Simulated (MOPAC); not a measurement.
**C2H3AlF4O (SMILES [F][AlH][O]CC(F)(F)F) at PM6**

What is the electrostatic solvation energy at fixed shape (COSMO, dmf) of C2H3AlF4O at PM6? 

The results are computed with MOPAC 23.2.5.

8 further runs of the same task are left out: 5 that didn't finish, 3 set aside as unsound or not needed.

### 1 The system as given

The species is C2H3AlF4O (11 atoms), meant as a singlet with charge 0. SMILES: `[F][AlH][O]CC(F)(F)F`. The shape comes from a force field and isn't a relaxed structure. This is one conformer, not always the lowest.

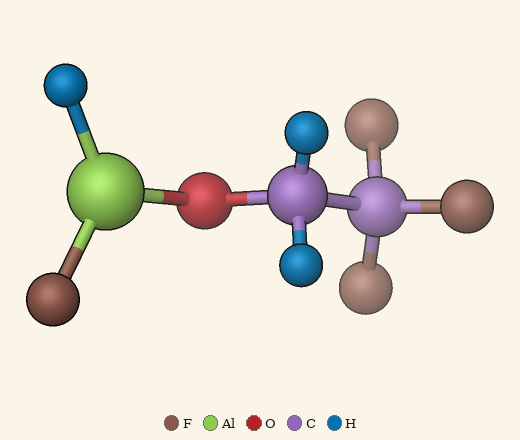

Viewed from a chosen angle; fluorine brown, aluminium green, oxygen red, carbon purple, hydrogen blue.

### 2 Energy and forces at PM6

calc.mop

```
PM6 1SCF BONDS GRADIENTS DISP AUX(PRECISION=6) THREADS=1
C2H3AlF4O, PM6

F     -1.048700 1    -2.722000 1     2.014100 1
Al     0.099500 1    -1.342500 1     1.887700 1
O     -0.329100 1     0.185000 1     0.893200 1
C      0.182800 1     0.022400 1    -0.432300 1
C     -0.223400 1     1.261400 1    -1.240800 1
F      0.436100 1     2.372600 1    -0.684500 1
F      0.197600 1     1.107800 1    -2.534200 1
F     -1.550200 1     1.517100 1    -1.193800 1
H      1.525800 1    -1.457400 1     2.651100 1
H     -0.423900 1    -0.846000 1    -0.872200 1
H      1.198800 1    -0.155300 1    -0.467700 1
```

Run with:

```
mopac calc.mop
```

calc.out:

```text
MOPAC v23.2.5
PM6 CALCULATION RESULTS
[...]
           Empirical Formula: C2 H3 O F4 Al  =    11 atoms
      MOLECULAR POINT GROUP   :   C1
[...]
     SCF FIELD WAS ACHIEVED
[...]
                              SUM =       -266.40062 KCAL/MOL = FINAL HEAT OF FORMATION
          TOTAL ENERGY            =      -2514.42122 EV
          ELECTRONIC ENERGY       =      -7408.09832 EV
          CORE-CORE REPULSION     =       4893.67710 EV
          COSMO AREA              =        155.49 SQUARE ANGSTROMS
          COSMO VOLUME            =        147.60 CUBIC ANGSTROMS
          GRADIENT NORM           =        197.25058          =       59.47329 PER ATOM
          IONIZATION POTENTIAL    =         10.769233 EV
          HOMO LUMO ENERGIES (EV) =        -10.769  0.015
          NO. OF FILLED LEVELS    =         24
          MOLECULAR WEIGHT        =        146.0202         POINT GROUP:  C1
[...]
                             CARTESIAN COORDINATES
   1    F       -1.048700000    -2.722000000     2.014100000
   2   Al        0.099500000    -1.342500000     1.887700000
   3    O       -0.329100000     0.185000000     0.893200000
   4    C        0.182800000     0.022400000    -0.432300000
   5    C       -0.223400000     1.261400000    -1.240800000
   6    F        0.436100000     2.372600000    -0.684500000
   7    F        0.197600000     1.107800000    -2.534200000
   8    F       -1.550200000     1.517100000    -1.193800000
   9    H        1.525800000    -1.457400000     2.651100000
  10    H       -0.423900000    -0.846000000    -0.872200000
  11    H        1.198800000    -0.155300000    -0.467700000
           Empirical Formula: C2 H3 O F4 Al  =    11 atoms
[...]
              NET ATOMIC CHARGES AND DIPOLE CONTRIBUTIONS
  ATOM NO.   TYPE          CHARGE      No. of ELECS.   s-Pop       p-Pop       d-Pop
    1          F          -0.472021        7.4720     1.97880     5.49322
    2         Al           0.923432        2.0766     0.93340     1.09377     0.04940
    3          O          -0.577246        6.5772     1.88071     4.69654
    4          C          -0.075233        4.0752     1.09245     2.98278
    5          C           0.459414        3.5406     1.18233     2.35825
    6          F          -0.179925        7.1799     1.97789     5.20203
    7          F          -0.181353        7.1814     1.97396     5.20740
    8          F          -0.141279        7.1413     1.97262     5.16866
    9          H          -0.041423        1.0414     1.04142
   10          H           0.150936        0.8491     0.84906
   11          H           0.134697        0.8653     0.86530
 DIPOLE           X         Y         Z       TOTAL
 POINT-CHG.     3.840    -1.990     0.895     4.416
 HYBRID        -0.866     0.237    -0.232     0.927
 SUM            2.974    -1.753     0.663     3.515
[...]
 * JOB ENDED NORMALLY *
[...]
```

Wall time 0.04 s (1 thread of Arm Neoverse N1, shared host).

### 3 The energy at PM6 (COSMO dmf)

calc.py

```python
from ase.calculators.mopac import MOPAC
from ase import Atoms

mol = Atoms(
    ['F', 'Al', 'O', 'C', 'C', 'F', 'F', 'F', 'H', 'H', 'H'],
    positions=[
        [-1.048700, -2.722000, 2.014100],
        [0.099500, -1.342500, 1.887700],
        [-0.329100, 0.185000, 0.893200],
        [0.182800, 0.022400, -0.432300],
        [-0.223400, 1.261400, -1.240800],
        [0.436100, 2.372600, -0.684500],
        [0.197600, 1.107800, -2.534200],
        [-1.550200, 1.517100, -1.193800],
        [1.525800, -1.457400, 2.651100],
        [-0.423900, -0.846000, -0.872200],
        [1.198800, -0.155300, -0.467700],
    ],
)
calc = MOPAC(label="job", method="PM6", task="1SCF GRADIENTS BONDS EPS=37.2 MULLIK AUX(PRECISION=9) THREADS=1")
mol.calc = calc
energy = mol.get_potential_energy()
print(f"heat of formation: {energy:.6f} eV")
print("forces (eV/A):")
for sym, f in zip(mol.get_chemical_symbols(), mol.get_forces()):
    print(f"{sym:2s} {f[0]:10.5f} {f[1]:10.5f} {f[2]:10.5f}")
homo, lumo = calc.get_homo_lumo_levels()
print(f"HOMO {homo:.3f} eV, LUMO {lumo:.3f} eV, gap {lumo - homo:.3f} eV")
print("heat of formation (kcal/mol): %.4f" % (calc.get_final_heat_of_formation() / 0.0433641153))
```

Run with:

```
export ASE_MOPAC_COMMAND="mopac PREFIX.mop > /dev/null 2>&1"
python calc.py
```

The program printed:

```text
heat of formation: -12.090336 eV
forces (eV/A):
F     2.49878    3.35560   -0.43778
Al   -1.33093   -0.95579   -0.17655
O     0.53304   -1.93571    1.41721
C    -2.82559   -1.07760    0.04824
C     1.17287    0.85657    1.01447
F    -1.61195   -1.56287   -1.75557
F    -0.93550    1.06653    1.45943
F     1.48694    0.32608   -0.58274
H    -1.53075    0.06709   -0.76872
H     0.54420    0.16053   -0.13819
H     1.99889   -0.30044   -0.07980
HOMO -10.678 eV, LUMO 0.344 eV, gap 11.022 eV
heat of formation (kcal/mol): -278.8097
```

The calculator wrote job.mop:

```
PM6 1SCF GRADIENTS BONDS EPS=37.2 MULLIK AUX(PRECISION=9) THREADS=1 DISP RELSCF=0.0001 
Title: ASE calculation

 F  -1.0487 1 -2.722 1 2.0141 1
 Al 0.0995 1 -1.3425 1 1.8877 1
 O  -0.3291 1 0.185 1 0.8932 1
 C  0.1828 1 0.0224 1 -0.4323 1
 C  -0.2234 1 1.2614 1 -1.2408 1
 F  0.4361 1 2.3726 1 -0.6845 1
 F  0.1976 1 1.1078 1 -2.5342 1
 F  -1.5502 1 1.5171 1 -1.1938 1
 H  1.5258 1 -1.4574 1 2.6511 1
 H  -0.4239 1 -0.846 1 -0.8722 1
 H  1.1988 1 -0.1553 1 -0.4677 1
```

Wall time 0.26 s (1 thread of Arm Neoverse N1, shared host).

### 4 Results

At PM6:

| quantity | value |
| --- | --- |
| gas phase: total energy | -92.40328 Eh |
| gas phase: dipole moment | 3.52 D |
| gas phase: HOMO energy | -10.77 eV |
| gas phase: LUMO energy | 0.01 eV |
| gas phase: HOMO–LUMO gap | 10.78 eV |
| gas phase: heat of formation at this unrelaxed shape | -266.4 kcal/mol |
| gas phase: largest force on an atom | 4.895 eV/Å |
| COSMO, dmf: total energy | -92.42305 Eh |
| COSMO, dmf: dipole moment | 4.28 D |
| COSMO, dmf: HOMO energy | -10.68 eV |
| COSMO, dmf: LUMO energy | 0.34 eV |
| COSMO, dmf: HOMO–LUMO gap | 11.02 eV |
| COSMO, dmf: heat of formation at this unrelaxed shape | -278.8 kcal/mol |
| COSMO, dmf: largest force on an atom | 4.207 eV/Å |
| energy change from gas to solvent at fixed shape | -0.538 eV |

The solvent model (COSMO, dmf) lowers the energy by 0.54 eV (−12.4 kcal/mol) at the same shape. It holds the electrostatic part alone, without cavity or dispersion terms. The largest force (COSMO, dmf) is 4.21 eV/Å: the shape isn't a stationary point for this species at this level. The largest force (gas phase) is 4.89 eV/Å: the shape isn't a stationary point for this species at this level. Mulliken charges (COSMO, dmf) run from -0.74 on O3 to +1.25 on Al2.
